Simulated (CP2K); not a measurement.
**PBE0/TZV2P-MOLOPT-PBE0-GTH (core potential) run of C3H7N (cyclopropylamine)**

Aim: the energy change on altering one bond length of C3H7N (cyclopropylamine) at PBE0/TZV2P-MOLOPT-PBE0-GTH (core potential), from 2 runs. 

Program for the calculation: CP2K 2026.2.

## Step 1: The system as given

C3H7N has 11 atoms, charge 0, and is taken as a singlet. As SMILES, `NC1CC1`. The coordinates come from a PBE0-D4/def2-TZVP relaxation. This is one conformer, not always the lowest.

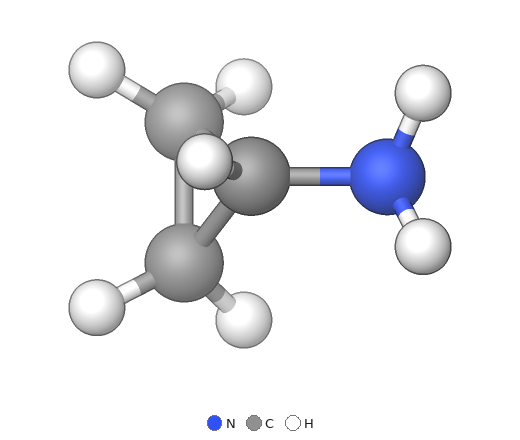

Viewed from a chosen angle; nitrogen blue, carbon grey, hydrogen white.

## Step 2: A single-point energy at PBE0/TZV2P-MOLOPT-PBE0-GTH (core potential)

The input, mol.inp:

```
&FORCE_EVAL
    METHOD QUICKSTEP
    &DFT
        BASIS_SET_FILE_NAME BASIS_MOLOPT_UZH
        BASIS_SET_FILE_NAME BASIS_ADMM_UZH
        POTENTIAL_FILE_NAME POTENTIAL_UZH
        CHARGE 0
        MULTIPLICITY 1
        &QS
            METHOD GPW
            EPS_DEFAULT 1.0E-10
        &END QS
        &MGRID
            CUTOFF 400
            REL_CUTOFF 50
            NGRIDS 4
        &END MGRID
        &POISSON
            PERIODIC NONE
            POISSON_SOLVER MULTIPOLE
        &END POISSON
        ! SCF settings
        &SCF
            SCF_GUESS ATOMIC
            EPS_SCF 1.0E-06
            MAX_SCF 30
            &OT ON
                MINIMIZER DIIS
                PRECONDITIONER FULL_SINGLE_INVERSE
            &END OT
            &OUTER_SCF
                EPS_SCF 1.0E-06
                MAX_SCF 10
            &END OUTER_SCF
        &END SCF
        ! functional
        &XC
            &XC_FUNCTIONAL
                &PBE
                    SCALE_X 0.75
                    SCALE_C 1.0
                &END PBE
            &END XC_FUNCTIONAL
            ! exact exchange
            &HF
                FRACTION 0.25
                &SCREENING
                    EPS_SCHWARZ 1.0E-09
                    SCREEN_ON_INITIAL_P F
                &END SCREENING
                &INTERACTION_POTENTIAL
                    POTENTIAL_TYPE COULOMB
                &END INTERACTION_POTENTIAL
                &MEMORY
                    MAX_MEMORY 1050
                &END MEMORY
            &END HF
        &END XC
        &AUXILIARY_DENSITY_MATRIX_METHOD
            ADMM_TYPE ADMMS
            EXCH_CORRECTION_FUNC PBEX
        &END AUXILIARY_DENSITY_MATRIX_METHOD
        ! extra output
        &PRINT
            &MOMENTS
                PERIODIC F
                REFERENCE COM
                MAX_MOMENT 1
            &END MOMENTS
            &MO_CUBES
                NLUMO 1
                NHOMO -1
                WRITE_CUBE F
            &END MO_CUBES
            &HIRSHFELD OFF
            &END HIRSHFELD
        &END PRINT
    &END DFT
    ! structure
    &SUBSYS
        &CELL
            ABC [angstrom] 10.2 10 10
            PERIODIC NONE
        &END CELL
        &COORD
            N     -1.141310     0.922600    -0.439310
            C      0.163770     0.489760    -0.037670
            C      0.230400    -0.635790     0.944540
            C      0.595180    -0.868230    -0.491310
            H     -1.116440     1.351080    -1.356220
            H     -1.514170     1.604590     0.209390
            H      0.954840     1.235920     0.042510
            H      1.020850    -0.627310     1.684370
            H     -0.717670    -1.033510     1.283450
            H      1.637360    -1.020160    -0.742340
            H     -0.112810    -1.418930    -1.097410
        &END COORD
        &TOPOLOGY
            &CENTER_COORDINATES
            &END CENTER_COORDINATES
        &END TOPOLOGY
        &KIND N
            BASIS_SET ORB TZV2P-MOLOPT-PBE0-GTH-q5
            BASIS_SET AUX_FIT admm-tzp-q5
            POTENTIAL GTH-PBE0-q5
        &END KIND
        &KIND C
            BASIS_SET ORB TZV2P-MOLOPT-PBE0-GTH-q4
            BASIS_SET AUX_FIT admm-tzp-q4
            POTENTIAL GTH-PBE0-q4
        &END KIND
        &KIND H
            BASIS_SET ORB TZV2P-MOLOPT-PBE0-GTH-q1
            BASIS_SET AUX_FIT admm-tzp-q1
            POTENTIAL GTH-PBE0-q1
        &END KIND
    &END SUBSYS
&END FORCE_EVAL

&GLOBAL
    PROJECT mol
    RUN_TYPE ENERGY
    PRINT_LEVEL MEDIUM
&END GLOBAL
```

Run with:

```sh
OMP_NUM_THREADS=1 cp2k.psmp mol.inp > mol.out
```

What it wrote:

```text
CP2K| version string:                                       CP2K version 2026.2
[...]
 GLOBAL| Method name                                                        CP2K
[...]
 GLOBAL| Run type                                                         ENERGY
[...]
 DFT| Spin restricted Kohn-Sham (RKS) calculation                            RKS
 DFT| Multiplicity                                                             1
[...]
 DFT| Charge                                                                   0
[...]
 FUNCTIONAL| PBE:
 QS| Method:                                                                 GPW
[...]
 QS| Density cutoff [a.u.]:                                                200.0
[...]
 QS| Relative density cutoff [a.u.]:                                        25.0
[...]
                             - Atoms:                                         11
[...]
                             - Spherical basis functions:                    214
[...]
 Number of electrons:                                                         24
[...]
     1 OT DIIS     0.80E-01    4.0     0.11781643       -27.5798359048 -2.76E+01
[...]
     3 OT DIIS     0.80E-01    2.3     0.00000043       -31.1493178334 -1.21E-09
  *** SCF run converged in     3 steps ***
[...]
  Overlap energy of the core charge distribution:               0.00000234505261
  Self energy of the core charge distribution:                -74.48403319307637
  Core Hamiltonian energy:                                     23.44254874747883
  Hartree energy:                                              30.23656861996709
  Exchange-correlation energy:                                 -7.96808531857045
  Hartree-Fock Exchange energy:                                -2.37631903422971
  Total energy:                                               -31.14931783337799
[...]
                     Mulliken Population Analysis
 #  Atom  Element  Kind  Atomic population                           Net charge
       1     N        1          5.226555                             -0.226555
       2     C        2          3.985013                              0.014987
       3     C        2          4.107843                             -0.107843
       4     C        2          4.107860                             -0.107860
       5     H        3          0.926132                              0.073868
       6     H        3          0.926209                              0.073791
       7     H        3          0.955160                              0.044840
       8     H        3          0.946870                              0.053130
       9     H        3          0.935807                              0.064193
      10     H        3          0.946834                              0.053166
      11     H        3          0.935716                              0.064284
 # Total charge                             24.000000                 -0.000000
[...]
  Dipole moment [Debye]
    X=  0.5388009E+00 Y=  0.1141870E+01 Z= -0.4922063E-01  Total=      1.2635649
[...]
 HOMO - LUMO gap [eV] :    9.271446
 ENERGY| Total FORCE_EVAL ( QS ) energy [hartree]            -31.149317833377992
[...]
```

Wall time 81 s (1 thread of Arm Neoverse V2, shared host); peak memory 0.99 GiB.

## Step 3: The distorted shape

The input, gas.inp:

```
&GLOBAL
   PROJECT_NAME gas
   RUN_TYPE ENERGY
   PRINT_LEVEL MEDIUM
&END GLOBAL

&FORCE_EVAL
   METHOD Quickstep
   &DFT
      BASIS_SET_FILE_NAME BASIS_MOLOPT_UZH
      BASIS_SET_FILE_NAME BASIS_ADMM_UZH
      POTENTIAL_FILE_NAME POTENTIAL_UZH
      &QS
         METHOD GPW
         EPS_DEFAULT 1.0E-10
      &END QS
      &MGRID
         CUTOFF 400
         REL_CUTOFF 50
         NGRIDS 4
      &END MGRID
      &POISSON
         PERIODIC NONE
         POISSON_SOLVER MULTIPOLE
      &END POISSON
      &SCF
         SCF_GUESS ATOMIC
         EPS_SCF 1.0E-06
         MAX_SCF 100
         ADDED_MOS 3
         &DIAGONALIZATION
            ALGORITHM STANDARD
         &END DIAGONALIZATION
         &MIXING
            METHOD DIRECT_P_MIXING
            ALPHA 0.4
         &END MIXING
      &END SCF
      &XC
         &XC_FUNCTIONAL
            &PBE
               SCALE_X 0.75
               SCALE_C 1.0
            &END PBE
         &END XC_FUNCTIONAL
         &HF
            FRACTION 0.25
            &SCREENING
               EPS_SCHWARZ 1.0E-09
            &END SCREENING
            &MEMORY
               MAX_MEMORY 1050
            &END MEMORY
         &END HF
      &END XC
      &AUXILIARY_DENSITY_MATRIX_METHOD
         ADMM_TYPE ADMMS
         EXCH_CORRECTION_FUNC PBEX
      &END AUXILIARY_DENSITY_MATRIX_METHOD
      &PRINT
         &MOMENTS
            PERIODIC F
            REFERENCE COM
            MAX_MOMENT 1
         &END MOMENTS
         &MO ON
            ENERGIES T
            OCCUPATION_NUMBERS T
            NDIGITS 6
            &EACH
               QS_SCF 0
            &END EACH
            ADD_LAST NUMERIC
         &END MO
         &HIRSHFELD OFF
         &END HIRSHFELD
      &END PRINT
   &END DFT
   &SUBSYS
      &CELL
         ABC 10.2 10 10
         PERIODIC NONE
      &END CELL
      &COORD
         N      3.897095     5.829770     4.396615
         C      5.202175     5.396930     4.798255
         C      5.268805     4.271380     5.780465
         C      5.633585     4.038940     4.344615
         H      3.921965     6.258250     3.479705
         H      3.524235     6.511760     5.045315
         H      6.111933     6.255040     4.890465
         H      6.059255     4.279860     6.520295
         H      4.320735     3.873660     6.119375
         H      6.675765     3.887010     4.093585
         H      4.925595     3.488240     3.738515
      &END COORD
      &KIND N
         BASIS_SET ORB TZV2P-MOLOPT-PBE0-GTH-q5
         BASIS_SET AUX_FIT admm-tzp-q5
         POTENTIAL GTH-PBE0-q5
      &END KIND
      &KIND C
         BASIS_SET ORB TZV2P-MOLOPT-PBE0-GTH-q4
         BASIS_SET AUX_FIT admm-tzp-q4
         POTENTIAL GTH-PBE0-q4
      &END KIND
      &KIND H
         BASIS_SET ORB TZV2P-MOLOPT-PBE0-GTH-q1
         BASIS_SET AUX_FIT admm-tzp-q1
         POTENTIAL GTH-PBE0-q1
      &END KIND
   &END SUBSYS
&END FORCE_EVAL
```

Run with:

```sh
OMP_NUM_THREADS=1 cp2k.psmp -i gas.inp > gas.out 2>&1
```

What it wrote, shortened:

```text
CP2K| version string:                                       CP2K version 2026.2
[...]
 GLOBAL| Method name                                                        CP2K
[...]
 GLOBAL| Run type                                                         ENERGY
[...]
 DFT| Spin restricted Kohn-Sham (RKS) calculation                            RKS
 DFT| Multiplicity                                                             1
[...]
 DFT| Charge                                                                   0
[...]
 FUNCTIONAL| PBE:
 QS| Method:                                                                 GPW
[...]
 QS| Density cutoff [a.u.]:                                                200.0
[...]
 QS| Relative density cutoff [a.u.]:                                        25.0
[...]
                             - Atoms:                                         11
[...]
                             - Spherical basis functions:                    214
[...]
 Number of electrons:                                                         24
[...]
     1 P_Mix/Diag. 0.40E+00    4.0     2.40451745       -27.5279642810 -2.75E+01
[...]
    15 DIIS/Diag.  0.85E-06    2.3     0.00000075       -31.1372059027 -2.87E-12
  *** SCF run converged in    15 steps ***
[...]
  Overlap energy of the core charge distribution:               0.00000199850884
  Self energy of the core charge distribution:                -74.48403319307637
  Core Hamiltonian energy:                                     23.29150439317070
  Hartree energy:                                              30.34662775531717
  Exchange-correlation energy:                                 -7.92918281079008
  Hartree-Fock Exchange energy:                                -2.36212404579337
  Total energy:                                               -31.13720590266312
[...]
                     Mulliken Population Analysis
 #  Atom  Element  Kind  Atomic population                           Net charge
       1     N        1          5.218040                             -0.218040
       2     C        2          4.015036                             -0.015036
       3     C        2          4.101778                             -0.101778
[...]
  Dipole moment [Debye]
    X=  0.3794540E+00 Y=  0.1028962E+01 Z= -0.7149676E-01  Total=      1.0990265
 ENERGY| Total FORCE_EVAL ( QS ) energy [hartree]            -31.137205902663116
[...]
```

Wall time 39 s (1 thread of Arm Neoverse V2, shared host); peak memory 1 GiB.

## Step 4: Summary of results

Level: PBE0/TZV2P-MOLOPT-PBE0-GTH (core potential).

| quantity | value |
| --- | --- |
| first shape: total energy | -31.14932 Eh |
| first shape: dipole moment | 1.26 D |
| first shape: HOMO energy | -6.84 eV |
| first shape: LUMO energy | 2.43 eV |
| first shape: HOMO–LUMO gap | 9.27 eV |
| distorted shape: total energy | -31.13721 Eh |
| distorted shape: dipole moment | 1.10 D |
| distorted shape: HOMO energy | -6.83 eV |
| distorted shape: LUMO energy | 2.30 eV |
| distorted shape: HOMO–LUMO gap | 9.13 eV |
| energy change with the C2–H7 bond stretched from 1.090 to 1.254 Å | 0.330 eV |

**Reading.** With the C2–H7 bond stretched from 1.090 to 1.254 Å the energy rises by 0.33 eV (7.6 kcal/mol).
